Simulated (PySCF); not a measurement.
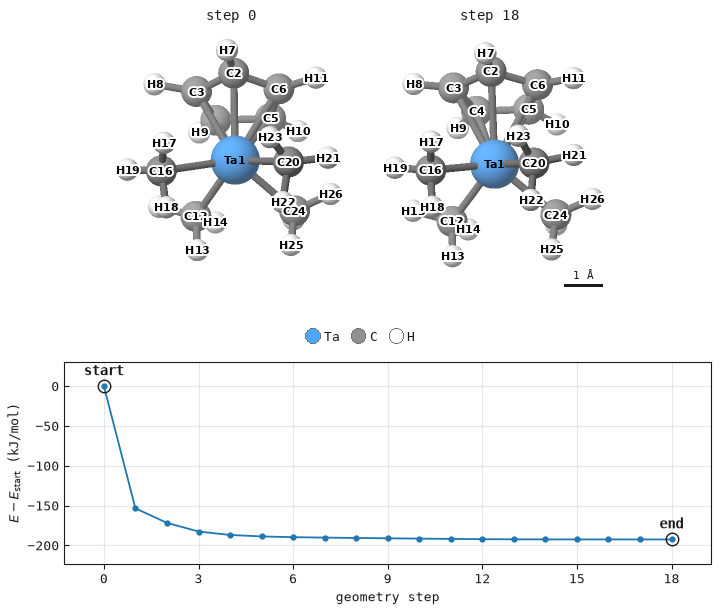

First and last geometry of a relaxation of C9H17Ta, with the history of the run. Style: ball-and-stick. Shown at a tilt.

The start comes from GFN1-xTB. Its atoms were then displaced at random by about 0.03 Å.

Level of theory: PySCF, PBE0-D3(BJ)/def2-SVP geometry optimisation, gas phase. 

### What do the curves and the structures tell?

It converged. Over 18 geometry steps the energy falls by 192.4 kJ/mol. The largest move after the best rigid fit is that of an H atom, 0.34 Å. By element the largest moves are H 0.34 Å, C 0.34 Å, Ta 0.21 Å. Near-neighbour distances that change, for instance: C–Ta 2.307 → 2.477 Å, C–Ta 2.348 → 2.504 Å, C–Ta 2.333 → 2.487 Å, C–Ta 2.294 → 2.449 Å. Bond angles that change, for instance: Ta–C–H 98.4° → 112.5°, Ta–C–H 131.3° → 117.6°, Ta–C–H 100.3° → 112.5°. The run took 6.4 min on 2 threads of Intel(R) Xeon(R) 6975P-C, on a shared host.

```
step  E − E(0), kJ/mol
   0              0.00
   1           -153.39
   2           -171.58
   3           -182.43
   4           -186.78
   5           -188.62
   6           -189.57
   7           -190.08
   8           -190.57
   9           -190.98
  10           -191.36
  11           -191.73
  12           -192.05
  13           -192.25
  14           -192.34
  15           -192.39
  16           -192.40
  17           -192.41
  18           -192.42
```
